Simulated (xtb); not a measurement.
**Frequency calculation, with input and output: C6H11PPdS (part 1 of 2)**

C6H11PPdS (PdCp(SMe)(PH3)), SMILES C[S][Pd+]1234(<-[PH3])<-[cH]5[cH]->1[cH]->2[cH-]->3[cH]->45, computed with GFN2-xTB (xtb 6.7.1).

The geometry was optimised with GFN2-xTB.

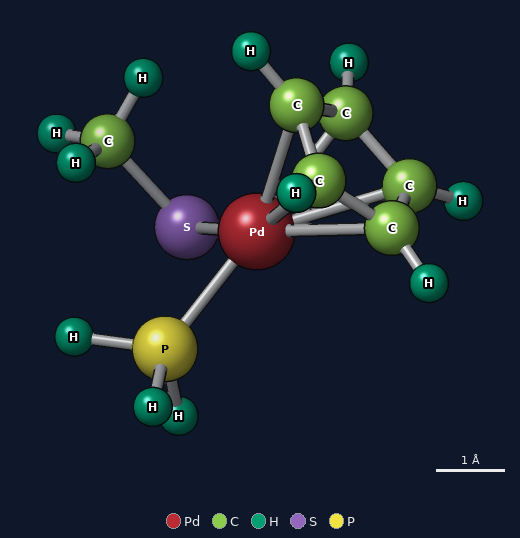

Figure 1. The structure as given in the input (ball-and-stick view, seen at a tilt). Sticks mark near contacts. Bond lengths as drawn: C–C 1.39 to 1.45 Å, C–H 1.08 to 1.10 Å, C–Pd 2.20 to 2.39 Å, C–S 1.83 Å, H–P 1.38 to 1.40 Å, Pd–S 2.34 Å and P–Pd 2.21 Å.

Input (struc.xyz)
```
20
start
Pd    -0.205086    -0.358400    -0.128716
C      1.177301    -0.296993     1.580216
C      0.468120    -1.532097     1.815975
C     -0.867549    -1.214980     2.006905
C     -1.001167     0.224276     1.930155
C      0.280710     0.783146     1.792485
H      2.257804    -0.215036     1.534979
H      0.924882    -2.508389     1.891671
H     -1.668824    -1.895991     2.255601
H     -1.906882     0.766280     2.169731
H      0.538165     1.833012     1.840660
S      1.239341    -0.445197    -1.971105
C      1.532421     1.356286    -1.887957
H      0.573511     1.885711    -1.850200
H      2.076312     1.642043    -2.784166
H      2.129743     1.583019    -1.004584
P     -1.581917    -0.382891    -1.858535
H     -2.980082    -0.307766    -1.787212
H     -1.541454    -1.484951    -2.692794
H     -1.445351     0.568919    -2.853128
```

File xcontrol
```
$hess
   step=0.02
$end
```

Hardware: 1 thread of Intel Xeon @ 2.70GHz, 189 GiB of memory available, shared host.

Launched with:
```bash
xtb --hess --chrg 0 -I xcontrol -- struc.xyz | tee struc.out
```

The program's output
```
* xtb version 6.7.1
   ID    Z sym.   atoms
    1   46 Pd     1
    2    6 C      2-6, 13
    3    1 H      7-11, 14-16, 18-20
    4   16 S      12
    5   15 P      17

           -------------------------------------------------
          |                Calculation Setup                |
           -------------------------------------------------

          program call               : xtb --hess --chrg 0 -I xcontrol -- struc.xyz
          coordinate file            : struc.xyz
          omp threads                :                     1

molecular fragmentation (1/2 indicates fragments):
11111111111111112222
# atoms in fragment 1/2:    16     4
 fragment masses (1/2) :      218.61       34.00
CMA distance (Bohr)    :   5.068
constraining FC (au)   :  0.0500

           -------------------------------------------------
          |                 G F N 2 - x T B                 |
           -------------------------------------------------

      * Hamiltonian:
        H0-scaling (s, p, d)           1.850000    2.230000    2.230000
        zeta-weighting                 0.500000
      * Dispersion:
        s8                             2.700000
        a1                             0.520000
        a2                             5.000000
        s9                             5.000000
      * Repulsion:
        kExp                           1.500000    1.000000
        rExp                           1.000000
      * Coulomb:
        alpha                          2.000000
        third order                    shell-resolved
        anisotropic                    true
        a3                             3.000000
        a5                             4.000000
        cn-shift                       1.200000
        cn-exp                         4.000000
        max-rad                        5.000000

          ...................................................
          :                      SETUP                      :
          :.................................................:
          :  # basis functions                  65          :
          :  # atomic orbitals                  62          :
          :  # shells                           32          :
          :  # electrons                        56          :
          :  max. iterations                   250          :
          :  Hamiltonian                  GFN2-xTB          :
          :  restarted?                      false          :
          :  GBSA solvation                  false          :
          :  PC potential                    false          :
          :  electronic temp.          300.0000000     K    :
          :  accuracy                    1.0000000          :
          :  -> integral cutoff          0.2500000E+02      :
          :  -> integral neglect         0.1000000E-07      :
          :  -> SCF convergence          0.1000000E-05 Eh   :
          :  -> wf. convergence          0.1000000E-03 e    :
          :  Broyden damping             0.4000000          :
          :  net charge                          0          :
          :  unpaired electrons                  0          :
          ...................................................

 iter      E             dE          RMSdq      gap      omega  full diag
   1    -28.8413230 -0.288413E+02  0.743E+00    1.12       0.0  T
   2    -29.0087862 -0.167463E+00  0.400E+00    1.05       1.0  T
   3    -29.0683126 -0.595264E-01  0.259E+00    1.74       1.0  T
   4    -29.0994176 -0.311050E-01  0.125E+00    1.64       1.0  T
   5    -29.0992120  0.205552E-03  0.572E-01    1.56       1.0  T
   6    -29.1001989 -0.986867E-03  0.334E-01    1.55       1.0  T
   7    -29.1005781 -0.379262E-03  0.181E-01    1.57       1.0  T
   8    -29.1006981 -0.119968E-03  0.846E-02    1.58       1.0  T
   9    -29.1007037 -0.555073E-05  0.404E-02    1.58       1.0  T
  10    -29.1007071 -0.340497E-05  0.222E-02    1.58       1.0  T
  11    -29.1007084 -0.130284E-05  0.877E-03    1.58       2.6  T
  12    -29.1007085 -0.852091E-07  0.479E-03    1.58       4.7  T
  13    -29.1007085 -0.532757E-07  0.235E-03    1.58       9.5  T
  14    -29.1007085 -0.941391E-08  0.126E-03    1.58      17.8  T
  15    -29.1007085 -0.143085E-08  0.528E-04    1.58      42.4  T
  16    -29.1007085 -0.121061E-08  0.308E-04    1.58      72.6  T

   *** convergence criteria satisfied after 16 iterations ***

         #    Occupation            Energy/Eh            Energy/eV
      -------------------------------------------------------------
         1        2.0000           -0.7006974             -19.0669
       ...           ...                  ...                  ...
        22        2.0000           -0.4002145             -10.8904
        23        2.0000           -0.3915208             -10.6538
        24        2.0000           -0.3871217             -10.5341
        25        2.0000           -0.3836837             -10.4406
        26        2.0000           -0.3762599             -10.2386
        27        2.0000           -0.3575422              -9.7292
        28        2.0000           -0.3490559              -9.4983 (HOMO)
        29                         -0.2910705              -7.9204 (LUMO)
        30                         -0.2066054              -5.6220
        31                         -0.1803989              -4.9089
        32                         -0.1662573              -4.5241
        33                         -0.1623386              -4.4175
       ...                                ...                  ...
        62                          4.3805460             119.2007
      -------------------------------------------------------------
                  HL-Gap            0.0579853 Eh            1.5779 eV
             Fermi-level           -0.3200632 Eh           -8.7094 eV

 SCC (total)                   0 d,  0 h,  0 min,  0.026 sec
 SCC setup                      ...        0 min,  0.000 sec (  0.578%)
 Dispersion                     ...        0 min,  0.000 sec (  0.698%)
 classical contributions        ...        0 min,  0.000 sec (  0.150%)
 integral evaluation            ...        0 min,  0.004 sec ( 13.784%)
 iterations                     ...        0 min,  0.014 sec ( 54.921%)
 molecular gradient             ...        0 min,  0.007 sec ( 29.174%)
 printout                       ...        0 min,  0.000 sec (  0.642%)

         :::::::::::::::::::::::::::::::::::::::::::::::::::::
         ::                     SUMMARY                     ::
         :::::::::::::::::::::::::::::::::::::::::::::::::::::
         :: total energy             -28.770235343945 Eh    ::
         :: gradient norm              0.000059533275 Eh/a0 ::
         :: HOMO-LUMO gap              1.577861000334 eV    ::
         ::.................................................::
         :: SCC energy               -29.100536028913 Eh    ::
         :: -> isotropic ES            0.018987287032 Eh    ::
         :: -> anisotropic ES         -0.000102162487 Eh    ::
         :: -> anisotropic XC          0.013226173401 Eh    ::
         :: -> dispersion             -0.021488398712 Eh    ::
         :: repulsion energy           0.330300684968 Eh    ::
         :: add. restraining           0.000000000000 Eh    ::
         :: total charge              -0.000000000000 e     ::
         :::::::::::::::::::::::::::::::::::::::::::::::::::::

           -------------------------------------------------
          |                Numerical Hessian                |
           -------------------------------------------------
step length          :   0.02000
SCC accuracy         :   0.30000
Hessian scale factor :   1.00000
frozen atoms in %    :   0.00000    0
RMS gradient         :   0.00006
estimated CPU  time      0.04 min

writing file <hessian>.

 projected vibrational frequencies (cm⁻¹)
eigval :       -0.00    -0.00    -0.00    -0.00     0.00     0.00
eigval :       25.30    65.16    78.76   102.19   110.62   122.86
eigval :      152.54   162.15   219.15   235.70   267.44   299.71
eigval :      379.68   449.20   489.41   530.06   565.11   708.73
eigval :      723.52   726.60   776.02   777.96   787.64   802.43
eigval :      824.27   931.82   939.65   991.97  1032.24  1051.96
eigval :     1055.96  1072.19  1084.17  1099.07  1135.21  1203.14
eigval :     1302.83  1306.53  1343.82  1371.97  1429.69  1443.36
eigval :     1446.52  2219.17  2366.99  2377.60  2900.96  2978.62
eigval :     3026.88  3031.17  3047.65  3059.44  3067.56  3080.07
           -------------------------------------------------
          |                Property Printout                |
           -------------------------------------------------

    * Orbital Energies and Occupations

         #    Occupation            Energy/Eh            Energy/eV
      -------------------------------------------------------------
         1        2.0000           -0.7006967             -19.0669
       ...           ...                  ...                  ...
        16        2.0000           -0.4632308             -12.6052
        17        2.0000           -0.4594002             -12.5009
        18        2.0000           -0.4547632             -12.3747
        19        2.0000           -0.4533546             -12.3364
        20        2.0000           -0.4526473             -12.3172
        21        2.0000           -0.4044811             -11.0065
        22        2.0000           -0.4002154             -10.8904
        23        2.0000           -0.3915216             -10.6538
        24        2.0000           -0.3871231             -10.5342
        25        2.0000           -0.3836849             -10.4406
        26        2.0000           -0.3762599             -10.2386
        27        2.0000           -0.3575430              -9.7292
        28        2.0000           -0.3490550              -9.4983 (HOMO)
        29                         -0.2910709              -7.9204 (LUMO)
        30                         -0.2066062              -5.6220
        31                         -0.1803989              -4.9089
        32                         -0.1662579              -4.5241
        33                         -0.1623384              -4.4175
        34                         -0.1582742              -4.3069
        35                         -0.0792687              -2.1570
        36                         -0.0449873              -1.2242
        37                         -0.0303387              -0.8256
        38                          0.0202503               0.5510
        39                          0.0278602               0.7581
       ...                                ...                  ...
        62                          4.3805450             119.2007
      -------------------------------------------------------------
                  HL-Gap            0.0579841 Eh            1.5778 eV
             Fermi-level           -0.3200630 Eh           -8.7094 eV

     #   Z          covCN         q      C6AA      α(0)
     1  46 Pd       5.172    -0.360   385.340    35.850
     2   6 C        3.821     0.008    20.434     6.433
     3   6 C        3.565    -0.014    21.703     6.787
     4   6 C        3.536    -0.014    21.995     6.881
     5   6 C        3.721    -0.005    20.786     6.512
     6   6 C        3.670    -0.022    21.217     6.603
     7   1 H        0.925     0.044     2.390     2.418
     8   1 H        0.926     0.043     2.405     2.425
     9   1 H        0.926     0.039     2.460     2.453
    10   1 H        0.925     0.035     2.521     2.483
    11   1 H        0.925     0.038     2.475     2.460
    12  16 S        2.322    -0.200   149.570    20.584
    13   6 C        3.748    -0.033    21.233     6.572
    14   1 H        0.924     0.068     2.110     2.271
    15   1 H        0.925     0.058     2.221     2.330
    16   1 H        0.925     0.068     2.106     2.269
    17  15 P        4.371     0.043   158.307    22.602
    18   1 H        0.976     0.051     2.303     2.372
    19   1 H        0.977     0.080     1.977     2.197
    20   1 H        0.977     0.074     2.032     2.228

 Mol. C6AA /au·bohr⁶  :       7800.810045
 Mol. C8AA /au·bohr⁸  :     326389.824724
 Mol. α(0) /au        :        144.729833

Wiberg/Mayer (AO) data.
largest (>0.10) Wiberg bond orders for each atom

 ---------------------------------------------------------------------------
     #   Z sym  total        # sym  WBO       # sym  WBO       # sym  WBO
```
